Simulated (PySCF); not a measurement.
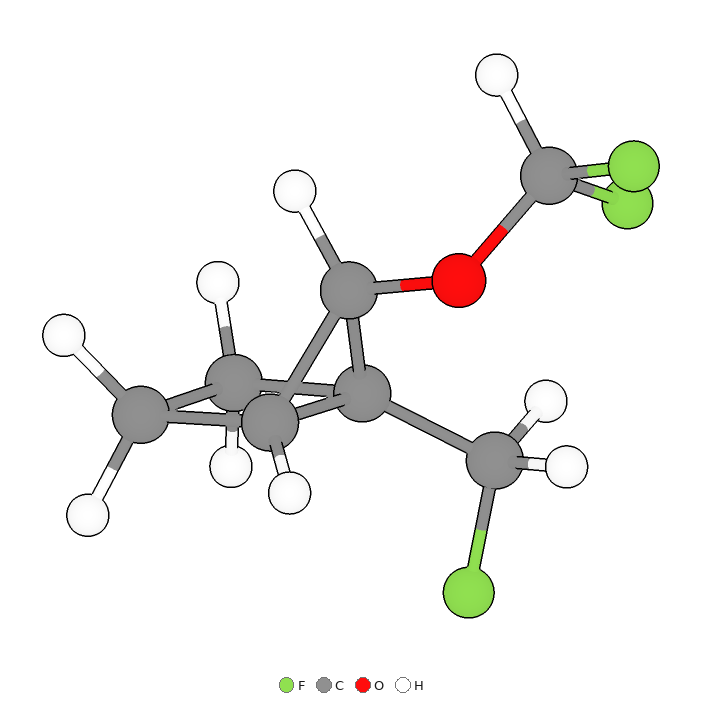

Figure made from data computed with PySCF.

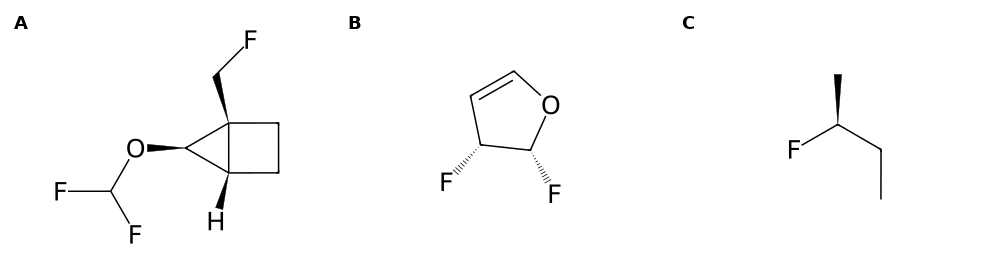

The first picture shows one of the molecules drawn in the second. Which?

Answer. A, `FC[C@@]12CC[C@@H]1[C@H]2OC(F)F`.

Run times: 3 timed runs behind this (inputs of 11 to 20 atoms) needed 34 s to 2.1 min of wall time each, on 1 to 2 threads of AMD EPYC 7B13 or Arm Neoverse V1. The hosts were shared, so the times are rough.
